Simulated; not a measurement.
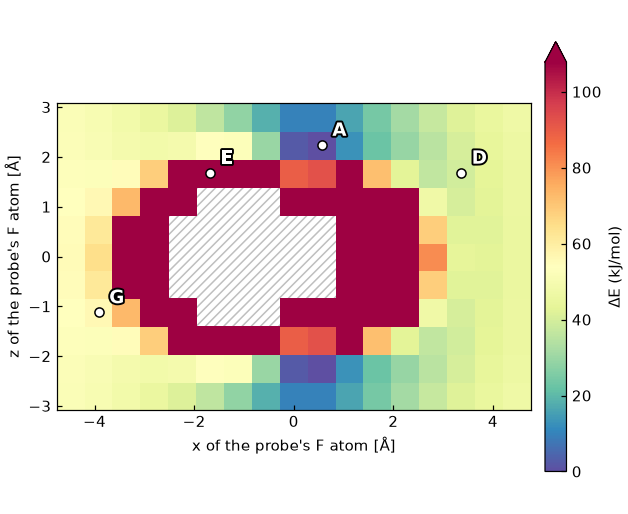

CHF₂N (SMILES N=C(F)F) with the probe F-. The probe is moved over the plane through the molecule's long axis and the normal of its main plane. Coordinates scanned: (1) x of the probe's F atom; (2) z of the probe's F atom. Nothing is relaxed (molecule and probe rigid). The grid has 17 × 11 points; 87 points were computed and 76 follow by symmetry. At 24 points there is no value (left out of the scan, as a rule where atoms come close). All energies are given in kJ/mol relative to the lowest grid point. Energies and slopes of some neighbouring points disagree (a jump in structure or state, or too coarse a mesh). The calculation used an electronic-structure code, RKS PBE0-D4/def2-SVPD.

In the figure: one coloured cell a grid point, one colour for all values above the top of the scale, hatched blanks where no value was computed, lettered points.

Is G the lowest point of the computed grid?

No. G lies 56 kJ/mol above the lowest grid point, which is at x of the probe's F atom = 0.56 Å, z of the probe's F atom = −2.24 Å [nearest 1 C at 2.33 Å].

Rank the lettered points by energy, lowest first.

A (0 kJ/mol), D (39 kJ/mol), G (56 kJ/mol), E (193 kJ/mol).

Cost: the run behind this (6 atoms in its input) needed 5.1 min of wall time on one thread of Arm Neoverse V2. The command was `dft run input.yaml --threads 1 --pin off --max-ram 2560MiB --backend cpu --events-out ev --progress --plain --runs-dir out`. The host was shared, and the program was a development build.
